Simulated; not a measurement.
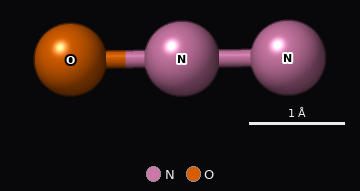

**Figure 1.** The structure as given in the input (ball-and-stick view, seen at a tilt). Bond lengths as drawn: N–N 1.12 Å and N–O 1.17 Å.

# Geometry relaxation of N2O

The run: geometry relaxation of N2O, SMILES N#[N+][O-]. Method and program: MP2/cc-pV(Q+d)Z, RHF.

The geometry comes from this level: PBE0-D4/def2-TZVP.

Log:
```
The last accepted step is kept in runs//last_step.txt (removed where the run ends without a failure and the disk answers)
Functional definition: HF
  name "HF"
  exchange = exact_x
  correlation = 0
these checks for a lower state are left out or cut short: cluster_reference
1125 factors; integrals over basis functions are off by at most 2.8e-4 eV
mean field evaluation 1: about -4998.6872 eV, gradient 3.2e1 eV
mean field evaluation 2: about -4998.6875 eV, gradient 3.2e1 eV
mean field evaluation 4: about -5000.4801 eV, gradient 3.0e0 eV
mean field evaluation 8: about -5000.5122 eV, gradient 1.6e-1 eV
mean field -5000.51232164 eV, -183.7654383513 hartree, gradient 1.3e-6 eV, S^2 0.000000; 0 other end points of the search recorded, 0 dependent functions left out
3 core orbitals not correlated: weight in the atoms' cores, before any rotation towards them, 1.000 or more for the frozen orbitals, at most 0.000 for the correlated occupied ones
reference -5000.51232164 eV, -183.7654383513 hartree; 8, 8 occupied and 154, 154 virtual orbitals, 1125 factors
second order -18.59400272 eV of doubles, -0.00000000 eV of singles
the calculation of the forces begins
relax step   1: F+E_penalty+E_count = -5019.10632436 eV  Δ(F+E_penalty+E_count) = +0.000e0 eV  max|allowed force component| = 3.033e0 eV/Å  Δτ_max = 0.0000 Å  (51 SCF iters, accepted)
these checks for a lower state are left out or cut short: starts, cluster_reference, orbital_swaps, neighbouring_geometries, increment
1125 factors; integrals over basis functions are off by at most 2.9e-4 eV
mean field evaluation 16: about -5000.2940 eV, gradient 3.5e0 eV
mean field -5000.31611137 eV, -183.7582277567 hartree, gradient 7.2e-6 eV, S^2 0.000000; 0 other end points of the search recorded, 0 dependent functions left out
3 core orbitals not correlated: weight in the atoms' cores, before any rotation towards them, 1.000 or more for the frozen orbitals, at most 0.000 for the correlated occupied ones
reference -5000.31611137 eV, -183.7582277567 hartree; 8, 8 occupied and 154, 154 virtual orbitals, 1125 factors
second order -18.84363843 eV of doubles, -0.00000000 eV of singles
the calculation of the forces begins
relax step   2: F+E_penalty+E_count = -5019.15974979 eV  Δ(F+E_penalty+E_count) = -5.343e-2 eV  max|allowed force component| = 5.179e-1 eV/Å  Δτ_max = 0.0189 Å  (37 SCF iters, accepted)
these checks for a lower state are left out or cut short: starts, cluster_reference, orbital_swaps, neighbouring_geometries, increment
1125 factors; integrals over basis functions are off by at most 2.9e-4 eV
mean field -5000.26456642 eV, -183.7563335150 hartree, gradient 2.0e-6 eV, S^2 0.000000; 0 other end points of the search recorded, 0 dependent functions left out; unrestricted orbitals would lower it
3 core orbitals not correlated: weight in the atoms' cores, before any rotation towards them, 1.000 or more for the frozen orbitals, at most 0.000 for the correlated occupied ones
reference -5000.26456642 eV, -183.7563335150 hartree; 8, 8 occupied and 154, 154 virtual orbitals, 1125 factors
second order -18.89701917 eV of doubles, -0.00000000 eV of singles
the calculation of the forces begins
relax step   3: F+E_penalty+E_count = -5019.16158560 eV  Δ(F+E_penalty+E_count) = -1.836e-3 eV  max|allowed force component| = 5.339e-2 eV/Å  Δτ_max = 0.0039 Å  (37 SCF iters, accepted)
these checks for a lower state are left out or cut short: starts, cluster_reference, orbital_swaps, neighbouring_geometries, increment
1125 factors; integrals over basis functions are off by at most 2.9e-4 eV
mean field evaluation 32: about -5000.2521 eV, gradient 1.7e-1 eV
mean field -5000.25253924 eV, -183.7558915242 hartree, gradient 2.0e-6 eV, S^2 0.000000; 0 other end points of the search recorded, 0 dependent functions left out
3 core orbitals not correlated: weight in the atoms' cores, before any rotation towards them, 1.000 or more for the frozen orbitals, at most 0.000 for the correlated occupied ones
reference -5000.25253924 eV, -183.7558915242 hartree; 8, 8 occupied and 154, 154 virtual orbitals, 1125 factors
second order -18.90904476 eV of doubles, -0.00000000 eV of singles
the calculation of the forces begins
relax step   4: F+E_penalty+E_count = -5019.16158400 eV  Δ(F+E_penalty+E_count) = +1.598e-6 eV  max|allowed force component| = 5.295e-2 eV/Å  Δτ_max = 0.0008 Å  (38 SCF iters, rejected (line search))
these checks for a lower state are left out or cut short: starts, cluster_reference, orbital_swaps, neighbouring_geometries, increment
1125 factors; integrals over basis functions are off by at most 2.9e-4 eV
mean field -5000.25873883 eV, -183.7561193548 hartree, gradient 1.5e-6 eV, S^2 0.000000; 0 other end points of the search recorded, 0 dependent functions left out; unrestricted orbitals would lower it
3 core orbitals not correlated: weight in the atoms' cores, before any rotation towards them, 1.000 or more for the frozen orbitals, at most 0.000 for the correlated occupied ones
reference -5000.25873883 eV, -183.7561193548 hartree; 8, 8 occupied and 154, 154 virtual orbitals, 1125 factors
second order -18.90286524 eV of doubles, -0.00000000 eV of singles
the calculation of the forces begins
relax step   5: F+E_penalty+E_count = -5019.16160407 eV  Δ(F+E_penalty+E_count) = -1.847e-5 eV  max|allowed force component| = 7.278e-5 eV/Å  Δτ_max = 0.0004 Å  (35 SCF iters, accepted)
these checks for a lower state are left out or cut short: cluster_reference
1125 factors; integrals over basis functions are off by at most 2.9e-4 eV
mean field -5000.25873883 eV, -183.7561193548 hartree, gradient 1.5e-6 eV, S^2 0.000000; 1 other end points of the search recorded, 0 dependent functions left out; unrestricted orbitals would lower it
3 core orbitals not correlated: weight in the atoms' cores, before any rotation towards them, 1.000 or more for the frozen orbitals, at most 0.000 for the correlated occupied ones
reference -5000.25873883 eV, -183.7561193548 hartree; 8, 8 occupied and 154, 154 virtual orbitals, 1125 factors
second order -18.90286524 eV of doubles, -0.00000000 eV of singles
the calculation of the forces begins
mean field evaluation 64: about -5000.2583 eV, gradient 7.1e-3 eV
```

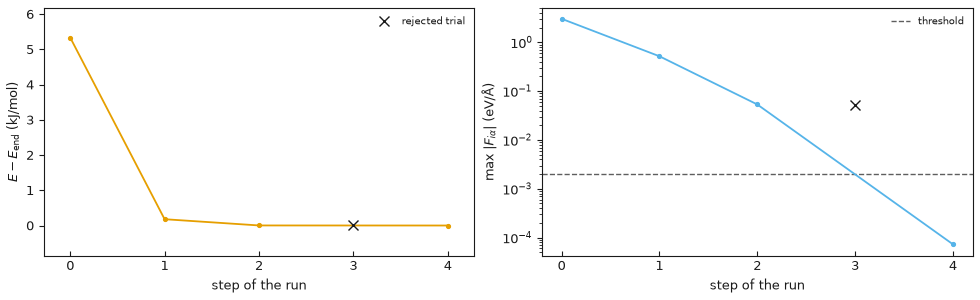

**Figure 2.** Progress of the relaxation, step by step (the first geometry is step 0 here and step 1 in the log).

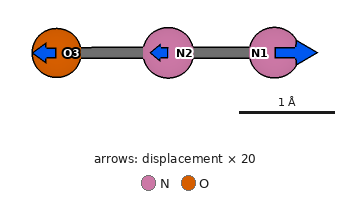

**Figure 3.** The starting structure with the displacements as blue arrows, magnified 20 times (ball-and-stick view, seen on its broad side). The two geometries are laid on each other by the best rigid fit. The largest move after the best rigid fit is that of N1, 0.023 Å. By element the largest moves are N 0.023 Å, O 0.013 Å. Distances before and after: N1–N2 1.118 → 1.151 Å. After 4 geometry steps the energy has fallen by 5.33 kJ/mol. Largest force component: 3 eV/Å at the start, under 0.0001 eV/Å at the end. The line search rejected the trial step at point 3 (counted from 0) and went back. (Atoms are counted from 1 in the order of the input.)

```
Total energy: -5019.16160407 eV, -184.4507868395 hartree
Atom 0 at    -0.522151     1.021779    -0.171349 Å, force     0.000015     0.000030    -0.000036 eV/Å
Atom 1 at    -0.003954     0.007744    -0.001302 Å, force    -0.000025    -0.000068     0.000073 eV/Å
Atom 2 at     0.526105    -1.029523     0.172651 Å, force     0.000010     0.000037    -0.000037 eV/Å
Dipole moment:     0.017558    -0.034357     0.005761 e Å
Checks for a lower state left out: cluster_reference
```

Trajectory as extended XYZ (Å, eV, eV/Å), 5 frames, from step=1 to step=5:
```
3
Properties=species:S:1:pos:R:3:forces:R:3 step=1 energy=-5019.10632
N    -0.5117    1.0013   -0.1679   -1.5497   3.0329  -0.5088
N    -0.0084    0.0165   -0.0028    1.3612  -2.6647   0.4474
O     0.5201   -1.0178    0.1707    0.1885  -0.3682   0.0614
3
Properties=species:S:1:pos:R:3:forces:R:3 step=2 energy=-5019.15975
N    -0.5202    1.0180   -0.1707   -0.2644   0.5179  -0.0871
N    -0.0049    0.0095   -0.0016    0.2475  -0.4852   0.0819
O     0.5251   -1.0275    0.1723    0.0169  -0.0326   0.0052
3
Properties=species:S:1:pos:R:3:forces:R:3 step=3 energy=-5019.16159
N    -0.5220    1.0214   -0.1713   -0.0257   0.0508  -0.0087
N    -0.0040    0.0080   -0.0014    0.0269  -0.0534   0.0094
O     0.5260   -1.0294    0.1726   -0.0011   0.0026  -0.0007
3
Properties=species:S:1:pos:R:3:forces:R:3 step=4 energy=-5019.16158 accepted=F
N    -0.5224    1.0222   -0.1714    0.0271  -0.0528   0.0088
N    -0.0038    0.0075   -0.0013   -0.0273   0.0529  -0.0087
O     0.5262   -1.0297    0.1727    0.0002  -0.0001  -0.0001
3
Properties=species:S:1:pos:R:3:forces:R:3 step=5 energy=-5019.16160
N    -0.5222    1.0218   -0.1713    0.0000   0.0000   0.0000
N    -0.0040    0.0077   -0.0013    0.0000  -0.0001   0.0001
O     0.5261   -1.0295    0.1727    0.0000   0.0000   0.0000
```

The run was set up as follows.

Input:
```yaml
crystal:
  periodic: [false, false, false]
  atoms:
    - {symbol: "N", position_ang: [-0.511700, 1.001300, -0.167900]}
    - {symbol: "N", position_ang: [-0.008400, 0.016500, -0.002800]}
    - {symbol: O, position_ang: [0.520100, -1.017800, 0.170700]}
basis:
  gaussian:
    orbitals: cc-pV_Q+d_Z.json
magnetization:
  spin_polarized: false
correlation:
  method: mp2
  frozen_orbitals: {"N": 1, O: 1}
relax:
  f_tol: 0.002
```

Command:
```bash
dft run molecule.yaml --threads 1 --pin off --max-ram 3480MiB --events-out events.jsonl --progress --plain --runs-dir runs
```

Summary:

```json
{"quantity": "outcome", "value": "converged"}
{"quantity": "total energy", "value": "−184.450787 hartree"}
{"quantity": "SCF energy", "value": "−183.756119 hartree"}
{"quantity": "MP2 energy", "value": "−184.450787 hartree"}
{"quantity": "correlation energy", "value": "−0.694667 hartree"}
{"quantity": "basis functions", "value": "165"}
{"quantity": "largest force", "value": "0.000 eV/Å"}
{"quantity": "SCF solution under orbital rotations", "value": "stable within restricted orbitals"}
{"quantity": "hardware", "value": "1 thread of Arm Neoverse V2, 24 GiB of memory available, shared host"}
{"quantity": "wall time", "value": "39 s"}
{"quantity": "peak memory", "value": "0.48 GiB"}
```
